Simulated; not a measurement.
```sh
dft run in.yaml --threads 2 --pin off --events-out ev --progress --plain --max-ram 4352MiB
```

```yaml
crystal:
  periodic: [false, false, false]
  atoms:
    - {symbol: Al, position_ang: [-0.285246, 1.160106, -1.091843]}
    - {symbol: N, position_ang: [1.002439, -0.094466, -0.119626]}
    - {symbol: C, position_ang: [0.469559, -0.862486, 0.757057]}
    - {symbol: Si, position_ang: [-1.392472, -0.396541, 0.690074]}
    - {symbol: H, position_ang: [-0.578359, 0.564987, -2.512376]}
    - {symbol: H, position_ang: [-0.144654, 2.593092, -0.471526]}
    - {symbol: H, position_ang: [2.013283, -0.172191, -0.257555]}
    - {symbol: H, position_ang: [1.068473, -1.570331, 1.332260]}
    - {symbol: H, position_ang: [-2.153021, -1.222171, 1.673534]}
basis:
  gaussian: {orbitals: def2-TZVPP}
total_charge: 1
hamiltonian: {xc: r2scan, dispersion: d4}
```

What structure does this define?

It has 9 atoms: 1 carbon, 5 hydrogen, 1 aluminium, 1 nitrogen and 1 silicon (CH5AlNSi(+)). This geometry has Cs symmetry. Coordination, clear cases only: 1 N trigonal planar; 1 C trigonal planar; 1 Si T-shaped.

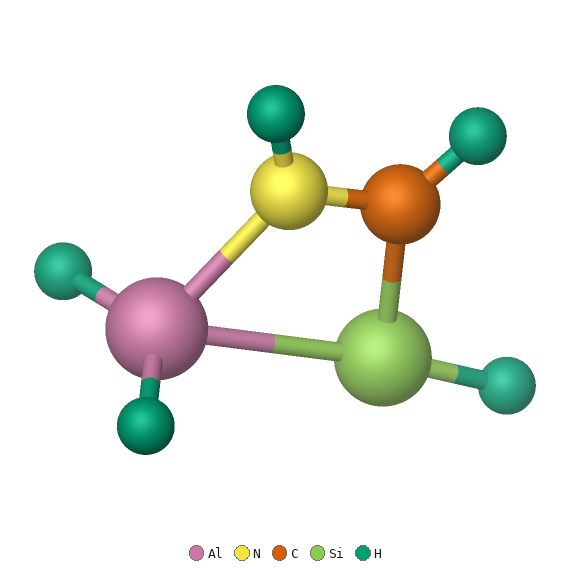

The r2SCAN-D4/def2-TZVPP run behind this (9 atoms in its input) took 6 s (wall time) on 2 threads of Arm Neoverse V2. The host was shared with other jobs. The program was a development build.
